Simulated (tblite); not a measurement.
**BGeH5SO2 (SMILES OB(O)[S][GeH3]) at GFN1-xTB**

Aim: the vertical ionisation energy of BGeH5SO2 at GFN1-xTB, from 2 runs. 

The calculation is run with tblite 0.8.0.

## 1. The structure to begin with

BGeH5SO2 has 10 atoms, charge 0, and is taken as a singlet. SMILES: `OB(O)[S][GeH3]`. The coordinates come from a PBE0-D4/def2-TZVP relaxation. This is one conformer, not always the lowest.

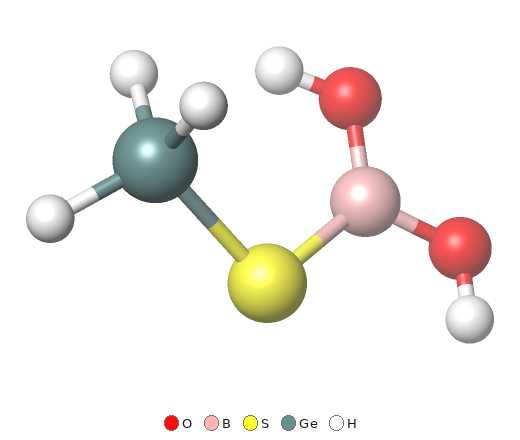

Viewed from a chosen angle; oxygen red, boron pink, sulfur yellow, germanium teal, hydrogen white.

## 2. Energy and forces at GFN1-xTB

Input file job.py:

```python
"""GFN1-xTB energy and gradient"""
import json
import numpy as np
from tblite.interface import Calculator

symbols = ["O", "B", "O", "S", "Ge", "H", "H", "H", "H", "H"]
numbers = np.array([8, 5, 8, 16, 32, 1, 1, 1, 1, 1])
positions = np.array([  # bohr
    [0.531580, -0.294608, -3.344437],
    [1.063916, -1.945284, -1.459624],
    [2.530154, -3.956331, -2.078888],
    [-0.086172, -1.706990, 1.832845],
    [-1.310147, 2.290915, 2.117438],
    [-0.674443, 0.988327, -2.911501],
    [2.959689, -5.009664, -0.668963],
    [-2.657144, 3.059467, -0.354324],
    [-3.167370, 2.442282, 4.331252],
    [0.967162, 4.035321, 2.541871],
])

calculator = Calculator("GFN1-xTB", numbers, positions, charge=0, uhf=0)
calculator.set("verbosity", 0)
calculator.set("accuracy", 0.1)
calculator.add("spin-polarization", 1.0)
sp = calculator.singlepoint()

print(f"total energy: {sp.get('energy') * 2625.4996:.8f} kJ/mol")
eps = np.atleast_2d(sp.get("orbital-energies")) * 27.211386
occ = np.atleast_2d(sp.get("orbital-occupations"))
filled = occ.sum(axis=0) if eps.shape[0] == 1 else occ[0]
homo = np.nonzero(filled > 0.5)[0].max()
print("  MO   occupation   energy/eV")
for i in range(max(0, homo - 4), min(eps.shape[1], homo + 5)):
    print(f"{i + 1:4d} {filled[i]:10.4f} {eps[0, i]:12.4f}")
mu = sp.get("dipole") * 2.541746
print(f"|mu|: {np.linalg.norm(mu):.4f} D, components " + " ".join(f"{c:.4f}" for c in mu))
q = sp.get("charges")
g = sp.get("gradient")
print("atom     charge      dE/dx        dE/dy        dE/dz   (Eh/bohr)")
for i, s in enumerate(symbols):
    print(f"{s:<2}{i + 1:<3} {q[i]:9.4f} {g[i, 0]:12.7f} {g[i, 1]:12.7f} {g[i, 2]:12.7f}")
print(f"gradient norm {np.linalg.norm(g):.6f} Eh/bohr")
out = {k: np.asarray(sp.get(k)).tolist() for k in ("energy", "gradient", "charges", "dipole", "orbital-energies", "orbital-occupations")}
out.update(symbols=symbols, positions=(positions * 0.529177210903).tolist())
json.dump(out, open("results.json", "w"))
```

Launch:

```sh
python job.py
```

Standard output:

```text
total energy: -49965.20474628 kJ/mol
  MO   occupation   energy/eV
  11     1.0000     -13.1868
  12     1.0000     -13.0830
  13     1.0000     -12.7881
  14     1.0000     -12.4815
  15     1.0000     -11.9466
  16     0.0000      -6.1678
  17     0.0000      -5.8557
  18     0.0000      -5.0702
  19     0.0000      -4.8478
|mu|: 1.8422 D, components -0.6282 0.2632 1.7116
atom     charge      dE/dx        dE/dy        dE/dz   (Eh/bohr)
O 1     -0.5419    0.0034089   -0.0001723   -0.0076128
B 2      0.6069   -0.0036575    0.0024989    0.0093637
O 3     -0.5460    0.0014557   -0.0017797   -0.0075716
S 4     -0.2037    0.0038231   -0.0156825    0.0013858
Ge5      0.1512   -0.0001688    0.0054231    0.0018686
H 6      0.3456   -0.0001349   -0.0021201    0.0011810
H 7      0.3500   -0.0009431    0.0026129    0.0013546
H 8     -0.0696   -0.0068830    0.0017591   -0.0148642
H 9     -0.0434   -0.0107985   -0.0006451    0.0125107
H 10    -0.0490    0.0138981    0.0081057    0.0023842
gradient norm 0.036877 Eh/bohr
```

Wall time 0.33 s (1 thread of Intel Xeon at 2.50GHz (Skylake/Cascade Lake), shared host).

## 3. The doublet cation

Input file geom.xyz:

```xyz
10

O      0.281300    -0.155900    -1.769800
B      0.563000    -1.029400    -0.772400
O      1.338900    -2.093600    -1.100100
S     -0.045600    -0.903300     0.969900
Ge    -0.693300     1.212300     1.120500
H     -0.356900     0.523000    -1.540700
H      1.566200    -2.651000    -0.354000
H     -1.406100     1.619000    -0.187500
H     -1.676100     1.292400     2.292000
H      0.511800     2.135400     1.345100
```

Input file xtb_job.py:

```python
import json
import numpy as np
from tblite.interface import Calculator
from tblite.interface import symbols_to_numbers

symbols = list(map(str, np.loadtxt("geom.xyz", skiprows=2, usecols=0, dtype=str, ndmin=1)))
numbers = np.array(symbols_to_numbers(symbols))
positions = np.loadtxt("geom.xyz", skiprows=2, usecols=(1, 2, 3), ndmin=2) / 0.5291772

tb = Calculator("GFN1-xTB", numbers, positions, charge=1, uhf=1)
tb.set("verbosity", 0)
tb.set("accuracy", 0.1)
tb.add("spin-polarization", 1.0)
wfn = tb.singlepoint()

print(f"Energy: {wfn.get('energy') * 27.211386:.8f} eV")
eps = np.atleast_2d(wfn.get("orbital-energies")) * 27.211386
occ = np.atleast_2d(wfn.get("orbital-occupations"))
filled = occ.sum(axis=0) if eps.shape[0] == 1 else occ[0]
homo = np.nonzero(filled > 0.5)[0].max()
print("  MO   occupation   energy/eV")
for i in range(max(0, homo - 4), min(eps.shape[1], homo + 5)):
    print(f"{i + 1:4d} {filled[i]:10.4f} {eps[0, i]:12.4f}")
mu = wfn.get("dipole") * 2.541746
print(f"|mu|: {np.linalg.norm(mu):.4f} D, components " + " ".join(f"{c:.4f}" for c in mu))
q = wfn.get("charges")
g = wfn.get("gradient")
print("atom     charge      dE/dx        dE/dy        dE/dz   (Eh/bohr)")
for i, s in enumerate(symbols):
    print(f"{s:<2}{i + 1:<3} {q[i]:9.4f} {g[i, 0]:12.7f} {g[i, 1]:12.7f} {g[i, 2]:12.7f}")
print(f"gradient norm {np.linalg.norm(g):.6f} Eh/bohr")
out = {k: np.asarray(wfn.get(k)).tolist() for k in ("energy", "gradient", "charges", "dipole", "orbital-energies", "orbital-occupations")}
out.update(symbols=symbols, positions=(positions * 0.529177210903).tolist())
json.dump(out, open("results.json", "w"))
```

Launch:

```sh
python xtb_job.py
```

Standard output:

```text
Energy: -502.80697816 eV
  MO   occupation   energy/eV
  11     1.0000     -18.9887
  12     1.0000     -18.8792
  13     1.0000     -18.7171
  14     1.0000     -18.4082
  15     1.0000     -18.3564
  16     0.0000     -12.3642
  17     0.0000     -12.2184
  18     0.0000     -11.0913
  19     0.0000     -10.6984
|mu|: 6.3174 D, components -1.6028 2.5609 5.5482
atom     charge      dE/dx        dE/dy        dE/dz   (Eh/bohr)
O 1     -0.4933    0.0037977    0.0050470   -0.0269484
B 2      0.6589   -0.0205527    0.0179194    0.0525361
O 3     -0.4890    0.0146261   -0.0212059   -0.0208558
S 4     -0.0061    0.0078110   -0.0191978   -0.0140545
Ge5      0.3894    0.0094168    0.0061716    0.0046929
H 6      0.3644    0.0015182   -0.0040795    0.0077555
H 7      0.3879   -0.0046302    0.0087777    0.0025990
H 8      0.0107   -0.0084589    0.0017998   -0.0089425
H 9      0.0678   -0.0090273    0.0004900    0.0037483
H 10     0.1095    0.0054991    0.0042779   -0.0005307
gradient norm 0.081411 Eh/bohr
```

Wall time 0.34 s (1 thread of Intel Xeon at 2.50GHz (Skylake/Cascade Lake), shared host).

## 4. Outcome

At GFN1-xTB:

```
                                          quantity         value
                    singlet BGeH5SO2: total energy  -19.03074 Eh
                   singlet BGeH5SO2: dipole moment        1.84 D
                     singlet BGeH5SO2: HOMO energy     -11.95 eV
                     singlet BGeH5SO2: LUMO energy      -6.17 eV
                   singlet BGeH5SO2: HOMO–LUMO gap       5.78 eV
        singlet BGeH5SO2: largest force on an atom    0.850 eV/Å
                      doublet cation: total energy  -18.47782 Eh
              doublet cation: HOMO energy (α spin)     -18.36 eV
              doublet cation: LUMO energy (α spin)     -12.36 eV
          doublet cation: largest force on an atom    3.044 eV/Å
vertical ionisation energy (to the doublet cation)     15.046 eV
```

In words: The vertical ionisation energy comes to 15.05 eV (1452 kJ/mol). The largest force (singlet BGeH5SO2) is 0.85 eV/Å: the shape isn't a stationary point for this species at this level. No empirical shift is applied, and without it xTB methods put this difference several eV too high.
